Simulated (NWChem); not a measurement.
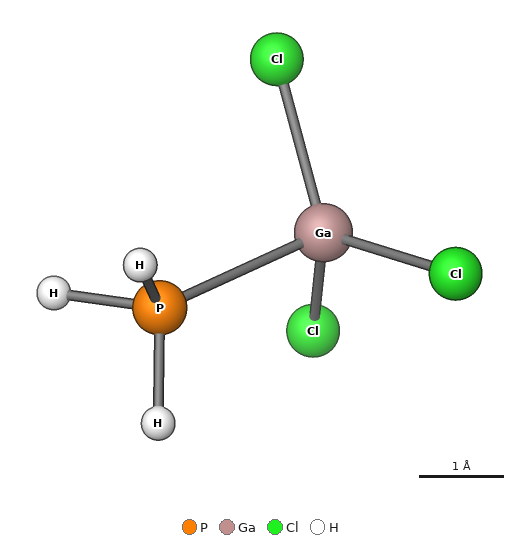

*The structure as given in the input (ball-and-stick view, seen at a tilt). Sticks mark near contacts.*

Run report: GaPH3Cl3, energy and gradient calculation (part 1 of 2)

The run: energy and gradient calculation of GaPH3Cl3. Method and program: HF/def2-SVP, RHF (NWChem 7.3.0).

The geometry comes from this level: PBE0-D4/def2-TZVP.

**Input**
```
start cl3gah3p
title "Cl3GaH3P hf"
memory total 2200 mb

geometry noautosym nocenter noautoz
   P       -1.022900      -0.126700       0.469800
   Ga       1.222800       0.133700      -0.565700
   Cl       2.062900      -1.803600      -0.144000
   Cl       0.659500       0.530100      -2.605600
   Cl       1.978300       1.794200       0.577800
   H       -1.882300       0.986400       0.432900
   H       -1.065100      -0.446800       1.839000
   H       -1.861100      -1.124400      -0.060100
end

basis "ao basis" spherical bse
   P library def2-SVP
   Ga library def2-SVP
   Cl library def2-SVP
   H library def2-SVP
end

scf
   thresh 1e-08
   maxiter 80
end

task scf gradient
```

Launched with:
```bash
nwchem cl3gah3p.nw > cl3gah3p.out
```

**Output**
```
Northwest Computational Chemistry Package (NWChem) 7.3.0
             --------------------------------------------------------

           Job information
           ---------------

    nwchem branch   = 7.3.0
    use scalapack   = T
    input           = cl3gah3p.nw
    prefix          = cl3gah3p.
    data base       = ./cl3gah3p.db
    status          = startup
    nproc           =        1

           Memory information
           ------------------

    heap     =     72089596 doubles =      550.0 Mbytes
    stack    =     72089601 doubles =      550.0 Mbytes
    global   =    144179200 doubles =     1100.0 Mbytes (distinct from heap & stack)
    total    =    288358397 doubles =     2200.0 Mbytes
    verify   = yes
    hardfail = no

           Directory information
           ---------------------

  0 permanent = .
  0 scratch   = .

                                NWChem Input Module
                                -------------------

                                    Cl3GaH3P hf
                                    -----------

 Scaling coordinates for geometry "geometry" by  1.889725989
 (inverse scale =  0.529177249)

                             Geometry "geometry" -> ""
                             -------------------------

 Output coordinates in angstroms (scale by  1.889725989 to convert to a.u.)

  No.       Tag          Charge          X              Y              Z
 ---- ---------------- ---------- -------------- -------------- --------------
    1 P                   15.0000    -1.02290000    -0.12670000     0.46980000
    2 Ga                  31.0000     1.22280000     0.13370000    -0.56570000
    3 Cl                  17.0000     2.06290000    -1.80360000    -0.14400000
    4 Cl                  17.0000     0.65950000     0.53010000    -2.60560000
    5 Cl                  17.0000     1.97830000     1.79420000     0.57780000
    6 H                    1.0000    -1.88230000     0.98640000     0.43290000
    7 H                    1.0000    -1.06510000    -0.44680000     1.83900000
    8 H                    1.0000    -1.86110000    -1.12440000    -0.06010000

      Atomic Mass
      -----------

      P                 30.973760
      Ga                68.925700
      Cl                34.968850
      H                  1.007825

 Effective nuclear repulsion energy (a.u.)     777.4730735425

            Nuclear Dipole moment (a.u.)
            ----------------------------
        X                 Y               Z
 ---------------- ---------------- ----------------
   184.5633012088    19.8634767838   -85.4127800948

            XYZ format geometry
            -------------------
     8
 geometry
 P                    -1.02290000    -0.12670000     0.46980000
 Ga                    1.22280000     0.13370000    -0.56570000
 Cl                    2.06290000    -1.80360000    -0.14400000
 Cl                    0.65950000     0.53010000    -2.60560000
 Cl                    1.97830000     1.79420000     0.57780000
 H                    -1.88230000     0.98640000     0.43290000
 H                    -1.06510000    -0.44680000     1.83900000
 H                    -1.86110000    -1.12440000    -0.06010000

 ==============================================================================
                                internuclear distances
 ------------------------------------------------------------------------------
       center one      |      center two      | atomic units |  angstroms
 ------------------------------------------------------------------------------
    2 Ga               |   1 P                |     4.69901  |     2.48661
    3 Cl               |   2 Ga               |     4.06916  |     2.15331
    4 Cl               |   2 Ga               |     4.06868  |     2.15305
    5 Cl               |   2 Ga               |     4.06868  |     2.15305
    6 H                |   1 P                |     2.65836  |     1.40674
    7 H                |   1 P                |     2.65838  |     1.40675
    8 H                |   1 P                |     2.65826  |     1.40669
 ------------------------------------------------------------------------------
                         number of included internuclear distances:          7
 ==============================================================================

 ==============================================================================
                                 internuclear angles
 ------------------------------------------------------------------------------
        center 1       |       center 2       |       center 3       |  degrees
 ------------------------------------------------------------------------------
    2 Ga               |   1 P                |   6 H                |   117.25
    2 Ga               |   1 P                |   7 H                |   117.14
    2 Ga               |   1 P                |   8 H                |   117.10
    6 H                |   1 P                |   7 H                |   100.79
    6 H                |   1 P                |   8 H                |   100.80
    7 H                |   1 P                |   8 H                |   100.80
    1 P                |   2 Ga               |   3 Cl               |   100.17
    1 P                |   2 Ga               |   4 Cl               |   100.23
    1 P                |   2 Ga               |   5 Cl               |   100.17
    3 Cl               |   2 Ga               |   4 Cl               |   116.95
    3 Cl               |   2 Ga               |   5 Cl               |   116.93
    4 Cl               |   2 Ga               |   5 Cl               |   116.94
 ------------------------------------------------------------------------------
                            number of included internuclear angles:         12
 ==============================================================================

                      Basis "ao basis" -> "" (spherical)
                      -----
  [basis functions not shown]

 Summary of "ao basis" -> "" (spherical)
 ------------------------------------------------------------------------------
       Tag                 Description            Shells   Functions and Types
 ---------------- ------------------------------  ------  ---------------------
 P                          def2-SVP                 8       18   4s3p1d
 Ga                         def2-SVP                12       32   5s4p3d
 Cl                         def2-SVP                 8       18   4s3p1d
 H                          def2-SVP                 3        5   2s1p

                                 NWChem SCF Module
                                 -----------------

                                    Cl3GaH3P hf

  ao basis        = "ao basis"
  functions       =   119
  atoms           =     8
  closed shells   =    50
  open shells     =     0
  charge          =   0.00
  wavefunction    = RHF
  input vectors   = atomic
  output vectors  = ./cl3gah3p.movecs
  use symmetry    = F
  symmetry adapt  = F

 Summary of "ao basis" -> "ao basis" (spherical)
 ------------------------------------------------------------------------------
       Tag                 Description            Shells   Functions and Types
 ---------------- ------------------------------  ------  ---------------------
 P                          def2-SVP                 8       18   4s3p1d
 Ga                         def2-SVP                12       32   5s4p3d
 Cl                         def2-SVP                 8       18   4s3p1d
 H                          def2-SVP                 3        5   2s1p

 Forming initial guess at       0.0s

      Superposition of Atomic Density Guess
      -------------------------------------

 Sum of atomic energies:       -3642.98191601

      Non-variational initial energy
      ------------------------------

 Total energy =   -3643.999117
 1-e energy   =   -6615.060994
 2-e energy   =    2193.588803
 HOMO         =      -0.340871
 LUMO         =       0.019996

 Starting SCF solution at       0.4s

 ----------------------------------------------
         Quadratically convergent ROHF

 Convergence threshold     :          1.000E-08
 Maximum no. of iterations :           80
 Final Fock-matrix accuracy:          1.000E-10
 ----------------------------------------------

              iter       energy          gnorm     gmax       time
             ----- ------------------- --------- --------- --------
                 1    -3643.5565593825  8.84D-01  1.73D-01      1.3
                 2    -3643.6273997437  2.90D-01  7.80D-02      3.1
                 3    -3643.6359869773  2.28D-02  4.51D-03      5.2
                 4    -3643.6360396685  2.92D-04  6.72D-05      7.9
                 5    -3643.6360396816  2.89D-08  6.98D-09     13.7
                 6    -3643.6360396815  7.30D-10  1.63D-10     16.3

       Final RHF  results
       ------------------

         Total SCF energy =  -3643.636039681481
      One-electron energy =  -6615.826052792987
      Two-electron energy =   2194.716939569025
 Nuclear repulsion energy =    777.473073542481

        Time for solution =     15.8s

             Final eigenvalues
             -----------------

              1
    1 -378.8416
    2 -104.7684
    3 -104.7684
    4 -104.7683
    5  -80.0074
    6  -48.2086
    7  -42.5501
    8  -42.5485
    9  -42.5485
   10  -10.5313
   11  -10.5313
   12  -10.5313
   13   -8.0058
   14   -8.0058
   15   -8.0058
   16   -8.0036
   17   -8.0036
   18   -8.0036
   19   -8.0035
   20   -8.0035
   21   -8.0035
   22   -7.5785
   23   -6.4541
   24   -5.4781
   25   -5.4781
   26   -5.4770
   27   -4.5513
   28   -4.5495
   29   -4.5495
   30   -1.2678
   31   -1.2669
   32   -1.2669
   33   -1.2596
   34   -1.2596
   35   -1.0717
   36   -1.0477
   37   -1.0477
   38   -0.9394
   39   -0.6176
   40   -0.6120
   41   -0.6120
   42   -0.5128
   43   -0.5027
   44   -0.5027
   45   -0.4514
   46   -0.4514
   47   -0.4428
   48   -0.4428
   49   -0.4329
   50   -0.4295
   51    0.1101
   52    0.1106
   53    0.1107
   54    0.1433
   55    0.1785
   56    0.2103
   57    0.2104
   58    0.2617
   59    0.3669
   60    0.3879

                       ROHF Final Molecular Orbital Analysis
                       -------------------------------------

 Vector   30  Occ=2.000000D+00  E=-1.267765D+00
              MO Center=  1.2D+00,  1.3D-01, -5.6D-01, r^2= 2.8D-01
   Bfn.  Coefficient  Atom+Function         Bfn.  Coefficient  Atom+Function
  ----- ------------  ---------------      ----- ------------  ---------------
    40      0.581299  2 Ga d  2              39      0.543566  2 Ga d  1
    38     -0.201653  2 Ga d  0              45      0.199852  2 Ga d  2
    44      0.186881  2 Ga d  1

 Vector   31  Occ=2.000000D+00  E=-1.266884D+00
              MO Center=  1.2D+00,  1.6D-01, -5.7D-01, r^2= 3.2D-01
   Bfn.  Coefficient  Atom+Function         Bfn.  Coefficient  Atom+Function
  ----- ------------  ---------------      ----- ------------  ---------------
    37      0.589350  2 Ga d -1              36      0.421965  2 Ga d -2
    38     -0.369295  2 Ga d  0              42      0.202745  2 Ga d -1
    40     -0.160007  2 Ga d  2

 Vector   32  Occ=2.000000D+00  E=-1.266876D+00
              MO Center=  1.2D+00,  1.1D-01, -5.7D-01, r^2= 3.2D-01
   Bfn.  Coefficient  Atom+Function         Bfn.  Coefficient  Atom+Function
  ----- ------------  ---------------      ----- ------------  ---------------
    38      0.621133  2 Ga d  0              36      0.427264  2 Ga d -2
    40      0.270427  2 Ga d  2              43      0.213695  2 Ga d  0
    37      0.156432  2 Ga d -1

 Vector   33  Occ=2.000000D+00  E=-1.259602D+00
              MO Center=  1.2D+00,  1.3D-01, -5.7D-01, r^2= 2.3D-01
   Bfn.  Coefficient  Atom+Function         Bfn.  Coefficient  Atom+Function
  ----- ------------  ---------------      ----- ------------  ---------------
    40     -0.507984  2 Ga d  2              39      0.500032  2 Ga d  1
    36      0.324558  2 Ga d -2              37     -0.255940  2 Ga d -1
    38      0.182185  2 Ga d  0              45     -0.172832  2 Ga d  2
    44      0.170163  2 Ga d  1

 Vector   34  Occ=2.000000D+00  E=-1.259601D+00
              MO Center=  1.2D+00,  1.3D-01, -5.6D-01, r^2= 2.3D-01
   Bfn.  Coefficient  Atom+Function         Bfn.  Coefficient  Atom+Function
  ----- ------------  ---------------      ----- ------------  ---------------
    37     -0.506063  2 Ga d -1              36      0.464584  2 Ga d -2
    39     -0.370873  2 Ga d  1              38     -0.311446  2 Ga d  0
    42     -0.172115  2 Ga d -1              41      0.158244  2 Ga d -2

 Vector   35  Occ=2.000000D+00  E=-1.071674D+00
              MO Center=  1.5D+00,  1.7D-01, -7.0D-01, r^2= 4.6D+00
   Bfn.  Coefficient  Atom+Function         Bfn.  Coefficient  Atom+Function
  ----- ------------  ---------------      ----- ------------  ---------------
    53      0.380015  3 Cl s                 71      0.380464  4 Cl s
    89      0.380147  5 Cl s                 52     -0.289897  3 Cl s
    70     -0.290229  4 Cl s                 88     -0.289997  5 Cl s
    54      0.239744  3 Cl s                 72      0.239981  4 Cl s
    90      0.239817  5 Cl s                 22      0.173682  2 Ga s

 Vector   36  Occ=2.000000D+00  E=-1.047674D+00
              MO Center=  1.2D+00, -2.5D-02, -1.6D+00, r^2= 3.9D+00
   Bfn.  Coefficient  Atom+Function         Bfn.  Coefficient  Atom+Function
  ----- ------------  ---------------      ----- ------------  ---------------
    71      0.559005  4 Cl s                 70     -0.420525  4 Cl s
    53     -0.370655  3 Cl s                 72      0.333249  4 Cl s
    52      0.278841  3 Cl s                 54     -0.220999  3 Cl s
    89     -0.188858  5 Cl s

 Vector   37  Occ=2.000000D+00  E=-1.047653D+00
              MO Center=  1.9D+00,  3.6D-01,  1.7D-01, r^2= 3.9D+00
   Bfn.  Coefficient  Atom+Function         Bfn.  Coefficient  Atom+Function
  ----- ------------  ---------------      ----- ------------  ---------------
    89      0.536704  5 Cl s                 53     -0.431810  3 Cl s
    88     -0.403756  5 Cl s                 52      0.324843  3 Cl s
    90      0.319977  5 Cl s                 54     -0.257439  3 Cl s

 Vector   38  Occ=2.000000D+00  E=-9.393916D-01
              MO Center= -1.2D+00, -1.5D-01,  5.5D-01, r^2= 1.6D+00
   Bfn.  Coefficient  Atom+Function         Bfn.  Coefficient  Atom+Function
  ----- ------------  ---------------      ----- ------------  ---------------
     3      0.617930  1 P  s                  2      0.412387  1 P  s
     4      0.207761  1 P  s                105      0.171287  6 H  s
   110      0.171276  7 H  s                115      0.171293  8 H  s

 Vector   39  Occ=2.000000D+00  E=-6.175588D-01
              MO Center=  9.1D-01,  9.9D-02, -4.2D-01, r^2= 5.0D+00
   Bfn.  Coefficient  Atom+Function         Bfn.  Coefficient  Atom+Function
  ----- ------------  ---------------      ----- ------------  ---------------
    22      0.489840  2 Ga s                 21     -0.283715  2 Ga s
    81      0.205044  4 Cl pz                11      0.192176  1 P  px
    62      0.183838  3 Cl py                98     -0.161782  5 Cl py
    78      0.159695  4 Cl pz                 8      0.156179  1 P  px
```

Cost: the NWChem run behind this (8 atoms in its input) took 21 s of wall time on one thread of AMD EPYC 9R45 (Zen 5). The host was shared, so the time is rough.
